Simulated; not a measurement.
## Run report: GaSbAs2, single-point calculation

- system: GaSbAs2 (P-4m2, 4 atoms in the cell)
- method: DFT PBEsol, scalar-relativistic, plane waves, PAW, no spin polarisation

It belongs to a series of runs on one base structure; here: states by energy: transport at constant relaxation time. Figures and captions count atoms from 1; the log counts them from 0 in places.

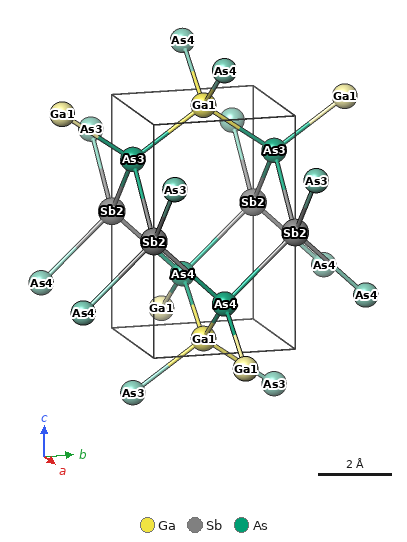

The structure as given in the input (ball-and-stick view of the cell of the calculation, seen slightly off an axis; neighbours outside the cell are drawn fainter; atoms are numbered from 1 in the order of the input). An atom can appear more than once, as a periodic image. Near neighbours in the periodic cell (some may lie outside the picture): Ga has 4 As at 2.47 Å; Sb has 4 As at 2.78 Å; As has 2 Ga at 2.47 Å and 2 Sb at 2.78 Å.

Input
```yaml
crystal:
  lattice:
    - [4.0698595292, 0.0, 0.0]
    - [0.0, 4.0698595292, 0.0]
    - [0.0, 0.0, 6.5942459703]
  atoms:
    - { symbol: Ga, position: [0.5, 0.5, 0.0] }
    - { symbol: Sb, position: [0.0, 0.0, 0.5] }
    - { symbol: As, position: [0.5, 0.0, 0.787171531] }
    - { symbol: As, position: [0.0, 0.5, 0.212828469] }
basis:
  ecutwfc: 420
kpoints:
  mp_grid: { grid: [10, 10, 6] }
hamiltonian:
  xc: pbesol
scf:
  occupations: { method: fermi_dirac, width: 0.15 }
output:
  eigenvalues: true
  states_by_energy: {}
checkpoint:
  read: start.run
  write: ck
  compress: false
  write_wavefunctions: false
  write_every: 100000
```

Command:
```bash
dft run input.yaml --threads 2 --pin off --max-ram 7168MiB --backend cpu --events-out ev --progress --plain --runs-dir out
```

Log
```
Warning: checkpoint.read: basis.xc_grid differs: saved 2, current 1 (points along each axis for each point of the dense box; where the key is left out runs that use forces, runs that use the stress, dielectric runs by a finite field, finite-displacement phonons, runs of phonons.displacement_patterns under a GGA or a meta-GGA, phonons by method: dfpt, dielectric runs by the response, runs on support functions, runs on PAW files under a meta-GGA or a hybrid on one, runs at kind: all_electron or under a hybrid on a GGA, runs under a text's formulas of a gradient, and runs on PAW files that evaluate rPW86 or Becke's exchange or LYP's correlation can take a finer level, which can go by the root key accuracy; a number is taken as typed: the saved number, typed, holds this deck to the state's level, where the deck is accepted there); the SCF iterates at this deck's level from the saved density; a trajectory continued from that state goes on on another energy surface; basis.xc_grid: 2, typed and accepted, keeps it on the saved one
band count auto-derived: 36 (N_el = 58.0; filled up to band 29; 35 by the electrons, moments and atoms)
Engine: dft, aarch64-unknown-linux-gnu
Pseudopotentials: kind: paw
Pseudopotential: Ga, paw, valence charge 13, recommended cutoff 420 eV (normal), Ga.paw
Pseudopotential: Sb, paw, valence charge 15, recommended cutoff 420 eV (normal), Sb.paw
Pseudopotential: As, paw, valence charge 15, recommended cutoff 420 eV (normal), As.paw
Functional definition: PBEsol
  exchange = pbesol_x
  correlation = pbesol_c
Crystal: 4 atoms, lattice volume = 109.225 Å³
Basis set: ecut = 420 eV, 2127 PW (Γ)
Bands: 36, of which v1, the nominal top of the filled ones, is band 29 counted from 1 (28 counted from 0)
Symmetry: 8 space group operations
Space group: P-4m2 (ITA 115), of the structure as read, at distance tolerance 4.8e-5 Å
k-points: 84 of 600 (time reversal used)
Non-local potential: Ga, projectors of the file, l = 0: 2, l = 1: 2, l = 2: 3, l = 3: 1
Non-local potential: Sb, projectors of the file, l = 0: 2, l = 1: 2, l = 2: 2, l = 3: 2
Non-local potential: As, projectors of the file, l = 0: 2, l = 1: 2, l = 2: 3, l = 3: 1
PAW form: soft (Blöchl's): semilocal exchange-correlation on the pseudo side does not see the compensation charge
PAW frozen core: Ga, regenerated for the run's functional, and the local potential with it (the file was generated under x = pbe(κ = 0.804, μ = 0.2195149727645171), c = pbe(β = 0.06672455060314922))
PAW frozen core: Sb, regenerated for the run's functional, and the local potential with it (the file was generated under x = pbe(κ = 0.804, μ = 0.2195149727645171), c = pbe(β = 0.06672455060314922))
PAW frozen core: As, regenerated for the run's functional, and the local potential with it (the file was generated under x = pbe(κ = 0.804, μ = 0.2195149727645171), c = pbe(β = 0.06672455060314922))
PAW one-centre angular grid: Ga, 590 points (default); XC on 64 Gauss nodes
PAW one-centre angular grid: Sb, 590 points (default); XC on 64 Gauss nodes
PAW one-centre angular grid: As, 590 points (default); XC on 64 Gauss nodes
Initial density: read from a saved state, or passed on in memory by an earlier SCF of this step, an earlier step, the calling program or the single point that the run made first
Initial wavefunctions: pseudopotential atomic-orbital guess
Functional: x = pbesol(κ = 0.804, μ = 0.12345679012345678), c = pbesol(β = 0.046)
iter 1 solved again at ethr=2.58e-7 eV; its pass at ethr=3.10e-3 eV (dr2=1.49e-4 eV) is discarded
SCF iter   1: F=—  HF=-19776.846743 eV  |F-HF|=—  |Δ(HF+E_count)|=         —  Δρ=1.60e-6  dr2=2.18e-9  ethr=2.58e-7  ⟨swp⟩=3.0  Hψ=19065  notcnv=0
eigensolver tolerance schedule: the retry pair's looser diagonalisation over-reported the residual by 68507.06 of it (diagonalisation noise at an unbounded share of the residual, at the tolerance the schedule requests for it); recorded, not acted on — ethr = c·dr2/N_el stays at c = 1.0e-1
preconditioner: auto → LDOS  [metal: Δε(μ)=0.004 eV  Ē_g=12.286 eV  σ=0.150 eV  W_gap=0.01  n_scr=36 (ndim 8)  ℏωp=18.8 eV  f_vac=0.064  D(μ)=1.98/eV (n_scr^D=6)  β→1.0]
SCF iter   2: F=—  HF=-19776.846741 eV  |F-HF|=—  |Δ(HF+E_count)|=   2.12e-6  Δρ=2.06e-6  dr2=3.53e-9  ethr=3.76e-12  ⟨swp⟩=6.6  Hψ=12018  notcnv=0
SCF iter   3: F=-19776.846741 eV  HF=-19776.846741 eV  |F-HF|=3.49e-10  |Δ(HF+E_count)|=   1.72e-9  Δρ=8.56e-7  dr2=6.51e-10  ethr=3.76e-12  ⟨swp⟩=1.0  Hψ=7689  notcnv=0
SCF 1 converged in 3 iterations: F = -19776.846741 eV  dr2 = 6.51e-10
  greatest PAW one-centre occupation: 0.999 electrons in one spin orbital (limit 2), on the As atom at site 2 (counted from 0), in its partial waves of l = 2
NSCF: frozen V_eff on 8 k-points
SCF converged after 3 iterations
Free energy (F): -19776.846741 eV
Harris-Foulkes:  -19776.846741 eV  (|F-HF|=3.49e-10)
Internal energy: -19776.699952 eV  (E = F + TS)
E sigma→0 (E₀):  -19776.773346 eV
Entropy (-TS):   -0.146788 eV (-36.697 meV/atom)
Fermi energy:    7.944436 eV
--- Per-component energies (eV) ---
  E_band       = -807.125560
  E_kinetic    = 527.775773
  E_local      = -7855.347778  (includes V_loc(G=0)·N_el)
  E_nonlocal   = -548.071215
  E_hartree    = 3909.635981
  E_xc         = -362.337548
  E_vxc        = -311.652832  (∫ρ·V_xc dr)
  E_paw        = -10032.742694  (= ΣΔE_a)
  E_vpaw       = -439.101991  (= ΣTr[D̂ρ^β])
  E_aug_tail   = -0.000116  (compensation charges beyond the density's cutoff)
  E_ewald      = -5418.740048
  E_core_change = 3.127692  (= ΣΔE_core)
  E_smearing   = -0.146788  (= −TS)
  E_closure    = -0.000000  (closes the sum)
  Σ components = -19776.846741   (vs F -19776.846741, Δ=0.00e0)
--- Band table (eV; the first three rows and the last of 84) ---
  k-point 0: bands = ["-27.9430", "-27.9428", "-27.9406", "-27.9406", "-27.9279", "-27.9279", "-27.8954", "-27.8949", "-27.8894", "-27.8889", "-21.5097", "-21.5096", "-21.5096", "-21.5045", "-21.4880", "-7.3698", "-7.3010", "-7.3010", "-7.2667", "-7.2293", "-5.2213", "-3.1463", "-1.4181", "4.8269", "4.8269", "5.0853", "5.6293", "6.9358", "6.9358", "8.7155", "8.9230", "9.1669", "9.1669", "10.0368", "13.2190", "14.0240"]
  k-point 1: bands = ["-27.9430", "-27.9428", "-27.9406", "-27.9406", "-27.9279", "-27.9279", "-27.8954", "-27.8950", "-27.8894", "-27.8889", "-21.5097", "-21.5096", "-21.5096", "-21.5045", "-21.4880", "-7.3708", "-7.3010", "-7.3010", "-7.2667", "-7.2293", "-5.1413", "-3.4626", "-1.0149", "4.1124", "4.9115", "4.9115", "6.5782", "6.6437", "6.6437", "8.8033", "8.9775", "9.5401", "9.5401", "9.8379", "13.3335", "13.6311"]
  k-point 2: bands = ["-27.9430", "-27.9428", "-27.9406", "-27.9406", "-27.9279", "-27.9279", "-27.8953", "-27.8950", "-27.8894", "-27.8889", "-21.5097", "-21.5096", "-21.5096", "-21.5045", "-21.4881", "-7.3728", "-7.3011", "-7.3011", "-7.2665", "-7.2293", "-4.9053", "-4.0151", "-0.2635", "3.0415", "5.1609", "5.1609", "6.0923", "6.0923", "7.5781", "8.8238", "9.1447", "9.6277", "10.2643", "10.2643", "12.4333", "13.8363"]
  k-point 83: bands = ["-27.9422", "-27.9422", "-27.9411", "-27.9402", "-27.9289", "-27.9277", "-27.8936", "-27.8936", "-27.8896", "-27.8896", "-21.5138", "-21.5138", "-21.5055", "-21.4922", "-21.4895", "-7.3535", "-7.3535", "-7.2712", "-7.2523", "-7.2479", "-2.8409", "-2.8409", "-1.5399", "0.7678", "3.3229", "3.6438", "3.6438", "4.2020", "8.3300", "9.1055", "9.1055", "10.3354", "10.8782", "11.0412", "11.0412", "11.7651"]
```

Results in brief

```json
{"quantity": "outcome", "value": "converged"}
{"quantity": "space group (tolerance 0.01 Å)", "value": "P-4m2 (115)"}
{"quantity": "electrons treated", "value": "58"}
{"quantity": "free energy", "value": "−19776.8467 eV"}
{"quantity": "Fermi energy", "value": "7.944 eV"}
{"quantity": "gap on the k-point mesh", "value": "none (metallic)"}
{"quantity": "hardware", "value": "2 threads of Arm Neoverse V2, 24 GiB of memory available, shared host"}
{"quantity": "wall time", "value": "3.9 min (CPU time 7.2 min)"}
{"quantity": "peak memory", "value": "1.1 GiB"}
```

Notes

Results for this metal are sensitive to the k-point mesh.
